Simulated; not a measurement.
# The pair CH₂O···FH₃Si: a pair, distance and angle

How does the energy of the pair CH₂O···FH₃Si change over two coordinates at once? A grid of runs gives the map.

Program: an electronic-structure code. Level of theory: RHF/def2-SVPD. These are calculated values, not measurements.

## (1) The system as given

9 atoms, charge 0, spin multiplicity 1.

Atoms are counted from 1 here; the program's logs count them from 0.

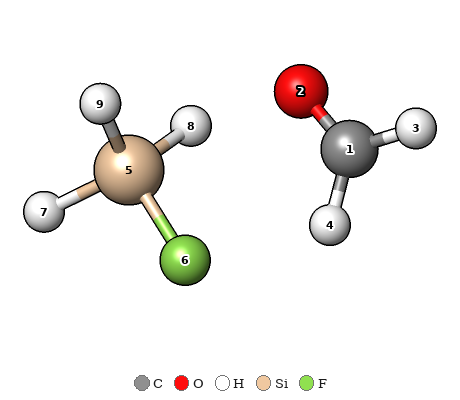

Start geometry, drawn with carbon grey, oxygen red, hydrogen white, silicon light orange, fluorine green; atoms are numbered from 1 in the order of the file.

As a file:

```xyz
9
charge 0, multiplicity 1
C    -0.10963   -0.23685   -2.02868
O     0.17114    0.73063   -1.34981
H    -0.12883   -0.17979   -3.15154
H    -0.36184   -1.22704   -1.56420
Si    0.10384    0.24537    1.62529
F    -0.33041   -1.18941    0.89580
H     0.05620   -0.03355    3.10038
H    -0.89713    1.29523    1.26331
H     1.49667    0.59530    1.20954
```

This geometry comes from a loose relaxation at PBE in a small basis, which is not shown.

## (2) Relaxing the molecule

Contents of input.yaml:

```yaml
crystal:
  periodic: [false, false, false]
  atoms:
    - { symbol: C, position_ang: [-0.109635, -0.236851, -2.02868] }
    - { symbol: O, position_ang: [0.171139, 0.730629, -1.349808] }
    - { symbol: H, position_ang: [-0.128828, -0.179786, -3.151538] }
    - { symbol: H, position_ang: [-0.361842, -1.227045, -1.564196] }
    - { symbol: Si, position_ang: [0.103841, 0.245373, 1.625287] }
    - { symbol: F, position_ang: [-0.33041, -1.189405, 0.895805] }
    - { symbol: H, position_ang: [0.056198, -0.033547, 3.100382] }
    - { symbol: H, position_ang: [-0.897132, 1.295234, 1.263311] }
    - { symbol: H, position_ang: [1.496669, 0.595298, 1.209538] }
basis:
  gaussian: { orbitals: def2-SVPD }
hamiltonian:
  xc: hf
output:
  forces: true
relax:
  f_tol: 0.003
  max_steps: 120
```

Launch:

```
dft run input.yaml --threads 1 --pin off --max-ram 2560MiB --backend cpu --events-out ev --progress --plain --runs-dir out
```

The log of the run, cut to the lines that bear on the results:

```text
Warning: RAYON_NUM_THREADS=1 ignored (pool sized by the plan → 1); use --threads N
[...]
Functional definition: HF
[...]
1336 factors; integrals over basis functions are off by at most 4.8e-4 eV
[...]
mean field -13708.82648515 eV, -503.7900811528 hartree, gradient 2.3e-5 eV, S^2 0.000000; 0 other end points of the search recorded, 0 dependent functions left out
[...]
reference -13708.82648515 eV, -503.7900811528 hartree; 21, 21 occupied and 109, 109 virtual orbitals, 1336 factors
relax step   1: F+E_penalty+E_count = -13708.82648515 eV  Δ(F+E_penalty+E_count) = +0.000e0 eV  max|allowed force component| = 2.457e0 eV/Å  Δτ_max = 0.0000 Å  (37 SCF iters, accepted)
[...]
relax step   3: F+E_penalty+E_count = -13708.45689400 eV  Δ(F+E_penalty+E_count) = +4.819e-1 eV  max|allowed force component| = 4.353e0 eV/Å  Δτ_max = 0.1722 Å  (36 SCF iters, rejected (line search))
[...]
relax step   5: F+E_penalty+E_count = -13708.92317762 eV  Δ(F+E_penalty+E_count) = +2.562e-2 eV  max|allowed force component| = 1.019e0 eV/Å  Δτ_max = 0.0515 Å  (37 SCF iters, rejected (line search))
[...]
relax step   7: F+E_penalty+E_count = -13708.95169502 eV  Δ(F+E_penalty+E_count) = -8.401e-4 eV  max|allowed force component| = 2.679e-2 eV/Å  Δτ_max = 0.0305 Å  (39 SCF iters, accepted)
[...]
relax step   9: F+E_penalty+E_count = -13708.95178955 eV  Δ(F+E_penalty+E_count) = -1.949e-5 eV  max|allowed force component| = 2.265e-2 eV/Å  Δτ_max = 0.0038 Å  (30 SCF iters, accepted)
[...]
relax step  10: F+E_penalty+E_count = -13708.95181237 eV  Δ(F+E_penalty+E_count) = -2.281e-5 eV  max|allowed force component| = 8.026e-3 eV/Å  Δτ_max = 0.0041 Å  (29 SCF iters, accepted)
[...]
relax step  11: F+E_penalty+E_count = -13708.95181355 eV  Δ(F+E_penalty+E_count) = -1.185e-6 eV  max|allowed force component| = 1.129e-3 eV/Å  Δτ_max = 0.0013 Å  (28 SCF iters, accepted)
1336 factors; integrals over basis functions are off by at most 4.2e-4 eV
mean field -13708.95181355 eV, -503.7946868867 hartree, gradient 2.0e-5 eV, S^2 0.000000; 1 other end points of the search recorded, 0 dependent functions left out
[...]
reference -13708.95181355 eV, -503.7946868867 hartree; 21, 21 occupied and 109, 109 virtual orbitals, 1336 factors
Total energy: -13708.95181355 eV, -503.7946868867 hartree
Atom 0 at    -0.117126    -0.249565    -2.130887 Å, force    -0.000110    -0.000327     0.001129 eV/Å
Atom 1 at     0.170674     0.712327    -1.505148 Å, force    -0.000052    -0.000414    -0.000984 eV/Å
Atom 2 at    -0.136183    -0.236269    -3.230515 Å, force     0.000095     0.000498    -0.000010 eV/Å
Atom 3 at    -0.378013    -1.198244    -1.643829 Å, force     0.000038     0.000140    -0.000128 eV/Å
Atom 4 at     0.108188     0.249422     1.715369 Å, force    -0.000270    -0.000513     0.000183 eV/Å
Atom 5 at    -0.302370    -1.125630     0.945247 Å, force     0.000335     0.000821     0.000154 eV/Å
Atom 6 at     0.052559    -0.055479     3.160499 Å, force    -0.000069    -0.000064    -0.000250 eV/Å
Atom 7 at    -0.875011     1.288417     1.370432 Å, force     0.000003    -0.000075    -0.000025 eV/Å
Atom 8 at     1.477282     0.614921     1.318933 Å, force     0.000029    -0.000066    -0.000070 eV/Å
Dipole moment:    -0.047202    -0.150793    -0.211990 e Å
```

It took 45 s on 1 thread of Arm Neoverse V2, shared host; peak memory 0.27 GiB.

Along the way: (the energy doesn't fall at every step)

| step | energy from step 1 (eV) | largest force component (eV/Å) |
| --- | --- | --- |
| 1 | 0.0000 | 2.4565 |
| 2 | -0.1123 | 0.6731 |
| 3 | 0.3696 | 4.3535 |
| 4 | -0.1223 | 0.2057 |
| 5 | -0.0967 | 1.0186 |
| 6 | -0.1244 | 0.0550 |
| 7 | -0.1252 | 0.0268 |
| 8 | -0.1253 | 0.0295 |
| 9 | -0.1253 | 0.0226 |
| 10 | -0.1253 | 0.0080 |
| 11 | -0.1253 | 0.0011 |

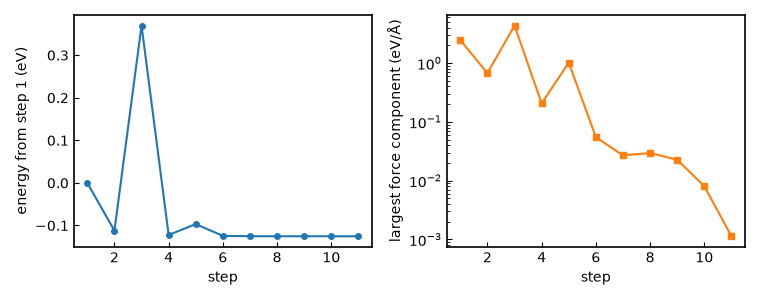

Energy and largest force along the relaxation.

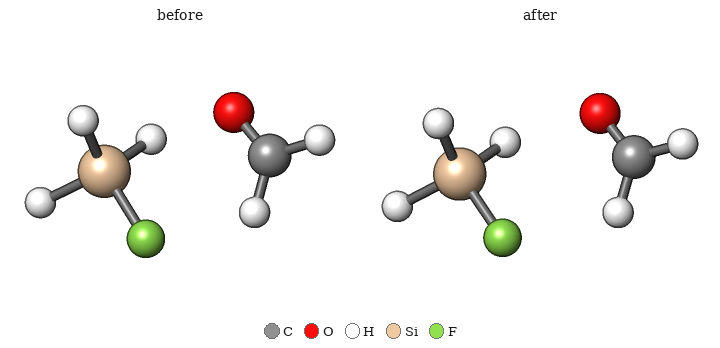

Before and after, at one scale.

Close pairs (by a distance rule), those that changed most:

| bond | before (Å) | after (Å) | change (Å) |
| --- | --- | --- | --- |
| Si5–F6 | 1.667 | 1.629 | -0.039 |
| C1–O2 | 1.215 | 1.183 | -0.032 |
| C1–H3 | 1.124 | 1.100 | -0.025 |
| C1–H4 | 1.122 | 1.098 | -0.025 |
| Si5–H7 | 1.502 | 1.478 | -0.024 |
| Si5–H9 | 1.495 | 1.471 | -0.024 |
| Si5–H8 | 1.495 | 1.471 | -0.024 |

## (3) The part SiH₃F alone, at the geometry typed

Contents of input.yaml:

```yaml
crystal:
  periodic: [false, false, false]
  atoms:
    - { symbol: Si, position_ang: [0.108188, 0.249422, 1.715369] }
    - { symbol: F, position_ang: [-0.30237, -1.12563, 0.945247] }
    - { symbol: H, position_ang: [0.052559, -0.055479, 3.160499] }
    - { symbol: H, position_ang: [-0.875011, 1.288417, 1.370432] }
    - { symbol: H, position_ang: [1.477282, 0.614921, 1.318933] }
basis:
  gaussian: { orbitals: def2-SVPD }
hamiltonian:
  xc: hf
output:
  forces: true
```

Launch:

```
dft run input.yaml --threads 1 --pin off --max-ram 2560MiB --backend cpu --events-out ev --progress --plain --runs-dir out
```

The log of the run, cut to the lines that bear on the results:

```text
Warning: RAYON_NUM_THREADS=1 ignored (pool sized by the plan → 1); use --threads N
[...]
[... 1 set-up line as earlier in the session ...]
[...]
688 factors; integrals over basis functions are off by at most 8.3e-4 eV
[...]
mean field -10612.49586695 eV, -390.0020297022 hartree, gradient 1.7e-5 eV, S^2 0.000000; 0 other end points of the search recorded, 0 dependent functions left out
[...]
reference -10612.49586695 eV, -390.0020297022 hartree; 13, 13 occupied and 58, 58 virtual orbitals, 688 factors
Total energy: -10612.49586695 eV, -390.0020297022 hartree
Atom 0 at     0.108188     0.249422     1.715369 Å, force    -0.101571    -0.373970     0.247415 eV/Å
Atom 1 at    -0.302370    -1.125630     0.945247 Å, force     0.065449     0.229814    -0.015285 eV/Å
Atom 2 at     0.052559    -0.055479     3.160499 Å, force     0.018404     0.067072    -0.033099 eV/Å
Atom 3 at    -0.875011     1.288417     1.370432 Å, force     0.003341     0.040103    -0.099356 eV/Å
Atom 4 at     1.477282     0.614921     1.318933 Å, force     0.014376     0.036981    -0.099674 eV/Å
Dipole moment:     0.094167     0.317385     0.150872 e Å
```

Run time: 0.51 s. Hardware: 1 thread of Arm Neoverse V2, shared host; peak memory 0.093 GiB.

## (4) Reference: CH₂O by itself, as typed

Contents of input.yaml:

```yaml
crystal:
  periodic: [false, false, false]
  atoms:
    - { symbol: C, position_ang: [-0.117126, -0.249565, -2.130887] }
    - { symbol: O, position_ang: [0.170674, 0.712327, -1.505148] }
    - { symbol: H, position_ang: [-0.136183, -0.236269, -3.230515] }
    - { symbol: H, position_ang: [-0.378013, -1.198244, -1.643829] }
basis:
  gaussian: { orbitals: def2-SVPD }
hamiltonian:
  xc: hf
output:
  forces: true
```

Launch:

```
dft run input.yaml --threads 1 --pin off --max-ram 2560MiB --backend cpu --events-out ev --progress --plain --runs-dir out
```

The log of the run, cut to the lines that bear on the results:

```text
Warning: RAYON_NUM_THREADS=1 ignored (pool sized by the plan → 1); use --threads N
[...]
[... 1 set-up line as earlier in the session ...]
[...]
583 factors; integrals over basis functions are off by at most 9.5e-4 eV
[...]
mean field -3096.33166662 eV, -113.7880899792 hartree, gradient 6.6e-6 eV, S^2 0.000000; 0 other end points of the search recorded, 0 dependent functions left out
[...]
reference -3096.33166662 eV, -113.7880899792 hartree; 8, 8 occupied and 51, 51 virtual orbitals, 583 factors
Total energy: -3096.33166662 eV, -113.7880899792 hartree
Atom 0 at    -0.117126    -0.249565    -2.130887 Å, force     0.094122     0.320914     0.117576 eV/Å
Atom 1 at     0.170674     0.712327    -1.505148 Å, force    -0.054807    -0.184273    -0.104132 eV/Å
Atom 2 at    -0.136183    -0.236269    -3.230515 Å, force    -0.015569    -0.053814    -0.009421 eV/Å
Atom 3 at    -0.378013    -1.198244    -1.643829 Å, force    -0.023745    -0.082827    -0.004023 eV/Å
Dipole moment:    -0.140428    -0.469378    -0.304869 e Å
```

It took 0.33 s on 1 thread of Arm Neoverse V2, shared host; peak memory 0.078 GiB.

## (5) Setting up the map

The axes are (1) distance Si5···O2: 15 values from 2.734 to 4.134 Å; (2) turn of C1, O2, H3, H4 about Si5: 15 values from −60.0 °.

Nothing else is relaxed (both partners rigid). Energies count from the two partners far apart, frozen as in the relaxed pair, each in its own basis (no counterpoise correction). Points are written as (first, second).

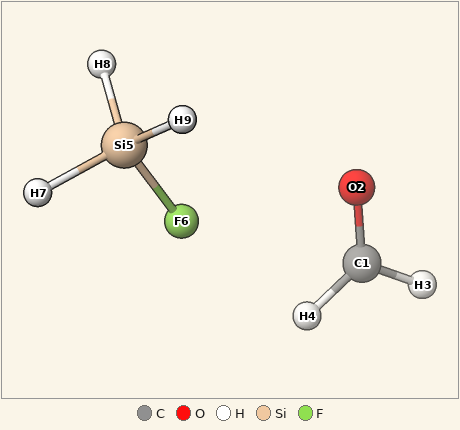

The geometry at (3.996 Å, −34.3°).

Of the runs on the grid, 3 are shown in the steps below; the others differ only in the two coordinates.

## (6) Point (3.996 Å, −34.3°)

Contents of input.yaml:

```yaml
crystal:
  periodic: [false, false, false]
  atoms:
    - { symbol: C, position_ang: [-0.771618, -2.55844, -1.823123] }
    - { symbol: O, position_ang: [-0.448345, -1.421445, -1.87162] }
    - { symbol: H, position_ang: [-0.957865, -3.143169, -2.73588] }
    - { symbol: H, position_ang: [-0.900428, -3.081579, -0.866559] }
    - { symbol: Si, position_ang: [0.108188, 0.249422, 1.715369] }
    - { symbol: F, position_ang: [-0.30237, -1.12563, 0.945247] }
    - { symbol: H, position_ang: [0.052559, -0.055479, 3.160499] }
    - { symbol: H, position_ang: [-0.875011, 1.288417, 1.370432] }
    - { symbol: H, position_ang: [1.477282, 0.614921, 1.318933] }
basis:
  gaussian: { orbitals: def2-SVPD }
hamiltonian:
  xc: hf
output:
  forces: true
```

Launch:

```
dft run input.yaml --threads 1 --pin off --max-ram 2560MiB --backend cpu --events-out ev --progress --plain --runs-dir out
```

The log of the run, cut to the lines that bear on the results:

```text
Warning: RAYON_NUM_THREADS=1 ignored (pool sized by the plan → 1); use --threads N
[...]
[... 1 set-up line as earlier in the session ...]
[...]
1271 factors; integrals over basis functions are off by at most 8.1e-4 eV
[...]
mean field -13708.81894108 eV, -503.7898039137 hartree, gradient 3.4e-5 eV, S^2 0.000000; 0 other end points of the search recorded, 0 dependent functions left out
[...]
reference -13708.81894108 eV, -503.7898039137 hartree; 21, 21 occupied and 109, 109 virtual orbitals, 1271 factors
Total energy: -13708.81894108 eV, -503.7898039137 hartree
Atom 0 at    -0.771618    -2.558440    -1.823123 Å, force     0.099052     0.346321     0.011045 eV/Å
Atom 1 at    -0.448345    -1.421445    -1.871620 Å, force    -0.071913    -0.233536    -0.244694 eV/Å
Atom 2 at    -0.957865    -3.143169    -2.735880 Å, force    -0.011979    -0.041881    -0.000426 eV/Å
Atom 3 at    -0.900428    -3.081579    -0.866559 Å, force    -0.002303    -0.011552     0.046283 eV/Å
Atom 4 at     0.108188     0.249422     1.715369 Å, force    -0.110906    -0.390849     0.047250 eV/Å
Atom 5 at    -0.302370    -1.125630     0.945247 Å, force     0.063352     0.198941     0.288619 eV/Å
Atom 6 at     0.052559    -0.055479     3.160499 Å, force     0.016417     0.058098    -0.007289 eV/Å
Atom 7 at    -0.875011     1.288417     1.370432 Å, force     0.004359     0.038584    -0.070247 eV/Å
Atom 8 at     1.477282     0.614921     1.318933 Å, force     0.013921     0.035873    -0.070540 eV/Å
Dipole moment:    -0.060052    -0.224949     0.174055 e Å
```

Wall time 2.7 s (1 thread of Arm Neoverse V2, shared host); peak memory 0.24 GiB.

Energy on the map's scale: 0.8 kJ/mol.

## (7) The run at (3.065 Å, 42.9°)

Contents of input.yaml:

```yaml
crystal:
  periodic: [false, false, false]
  atoms:
    - { symbol: C, position_ang: [0.618245, 2.25928, -1.353441] }
    - { symbol: O, position_ang: [0.725424, 2.551263, -0.212006] }
    - { symbol: H, position_ang: [0.810601, 2.988139, -2.154369] }
    - { symbol: H, position_ang: [0.322372, 1.24915, -1.665491] }
    - { symbol: Si, position_ang: [0.108188, 0.249422, 1.715369] }
    - { symbol: F, position_ang: [-0.30237, -1.12563, 0.945247] }
    - { symbol: H, position_ang: [0.052559, -0.055479, 3.160499] }
    - { symbol: H, position_ang: [-0.875011, 1.288417, 1.370432] }
    - { symbol: H, position_ang: [1.477282, 0.614921, 1.318933] }
basis:
  gaussian: { orbitals: def2-SVPD }
hamiltonian:
  xc: hf
output:
  forces: true
```

Launch:

```
dft run input.yaml --threads 1 --pin off --max-ram 2560MiB --backend cpu --events-out ev --progress --plain --runs-dir out
```

The log of the run, cut to the lines that bear on the results:

```text
Warning: RAYON_NUM_THREADS=1 ignored (pool sized by the plan → 1); use --threads N
[...]
[... 1 set-up line as earlier in the session ...]
[...]
1271 factors; integrals over basis functions are off by at most 8.0e-4 eV
[...]
mean field -13708.74414686 eV, -503.7870552764 hartree, gradient 3.7e-5 eV, S^2 0.000000; 0 other end points of the search recorded, 0 dependent functions left out
[...]
reference -13708.74414686 eV, -503.7870552764 hartree; 21, 21 occupied and 109, 109 virtual orbitals, 1271 factors
Total energy: -13708.74414686 eV, -503.7870552764 hartree
Atom 0 at     0.618245     2.259280    -1.353441 Å, force     0.070379     0.234103     0.164802 eV/Å
Atom 1 at     0.725424     2.551263    -0.212006 Å, force     0.049070     0.203182    -0.425373 eV/Å
Atom 2 at     0.810601     2.988139    -2.154369 Å, force    -0.018292    -0.061717    -0.027437 eV/Å
Atom 3 at     0.322372     1.249150    -1.665491 Å, force    -0.021760    -0.071176    -0.067883 eV/Å
Atom 4 at     0.108188     0.249422     1.715369 Å, force     0.010938     0.009840     0.379964 eV/Å
Atom 5 at    -0.302370    -1.125630     0.945247 Å, force     0.015676     0.064903    -0.135641 eV/Å
Atom 6 at     0.052559    -0.055479     3.160499 Å, force    -0.000547    -0.003355     0.019872 eV/Å
Atom 7 at    -0.875011     1.288417     1.370432 Å, force    -0.064673    -0.184403     0.046082 eV/Å
Atom 8 at     1.477282     0.614921     1.318933 Å, force    -0.040791    -0.191375     0.045614 eV/Å
Dipole moment:     0.065312     0.261578    -0.468018 e Å
```

Wall time 2.8 s (1 thread of Arm Neoverse V2, shared host); peak memory 0.24 GiB.

That is 8 kJ/mol from the zero.

## (8) Grid point (3.264 Å, 0.0°)

Contents of input.yaml:

```yaml
crystal:
  periodic: [false, false, false]
  atoms:
    - { symbol: C, position_ang: [-0.116938, -0.248173, -2.140571] }
    - { symbol: O, position_ang: [0.170861, 0.713719, -1.514832] }
    - { symbol: H, position_ang: [-0.135995, -0.234877, -3.240199] }
    - { symbol: H, position_ang: [-0.377825, -1.196852, -1.653513] }
    - { symbol: Si, position_ang: [0.108188, 0.249422, 1.715369] }
    - { symbol: F, position_ang: [-0.30237, -1.12563, 0.945247] }
    - { symbol: H, position_ang: [0.052559, -0.055479, 3.160499] }
    - { symbol: H, position_ang: [-0.875011, 1.288417, 1.370432] }
    - { symbol: H, position_ang: [1.477282, 0.614921, 1.318933] }
basis:
  gaussian: { orbitals: def2-SVPD }
hamiltonian:
  xc: hf
output:
  forces: true
```

Launch:

```
dft run input.yaml --threads 1 --pin off --max-ram 2560MiB --backend cpu --events-out ev --progress --plain --runs-dir out
```

The log of the run, cut to the lines that bear on the results:

```text
Warning: RAYON_NUM_THREADS=1 ignored (pool sized by the plan → 1); use --threads N
[...]
[... 1 set-up line as earlier in the session ...]
[...]
1271 factors; integrals over basis functions are off by at most 8.6e-4 eV
[...]
mean field -13708.95178125 eV, -503.7946856998 hartree, gradient 1.9e-5 eV, S^2 0.000000; 0 other end points of the search recorded, 0 dependent functions left out
[...]
reference -13708.95178125 eV, -503.7946856998 hartree; 21, 21 occupied and 109, 109 virtual orbitals, 1271 factors
Total energy: -13708.95178125 eV, -503.7946856998 hartree
Atom 0 at    -0.116938    -0.248173    -2.140571 Å, force     0.001036     0.003467     0.004009 eV/Å
Atom 1 at     0.170861     0.713719    -1.514832 Å, force    -0.000547    -0.002211    -0.000258 eV/Å
Atom 2 at    -0.135995    -0.234877    -3.240199 Å, force    -0.000140    -0.000314    -0.000131 eV/Å
Atom 3 at    -0.377825    -1.196852    -1.653513 Å, force    -0.000409    -0.001473     0.000665 eV/Å
Atom 4 at     0.108188     0.249422     1.715369 Å, force    -0.001201    -0.003910     0.002119 eV/Å
Atom 5 at    -0.302370    -1.125630     0.945247 Å, force     0.001033     0.003471    -0.002599 eV/Å
Atom 6 at     0.052559    -0.055479     3.160499 Å, force     0.000123     0.000623    -0.000485 eV/Å
Atom 7 at    -0.875011     1.288417     1.370432 Å, force     0.000010     0.000175    -0.001636 eV/Å
Atom 8 at     1.477282     0.614921     1.318933 Å, force     0.000095     0.000171    -0.001684 eV/Å
Dipole moment:    -0.047157    -0.150682    -0.211374 e Å
```

It took 2.9 s on 1 thread of Arm Neoverse V2, shared host; peak memory 0.24 GiB.

On the map this point reads −12 kJ/mol.

[end of part 1 of 2]
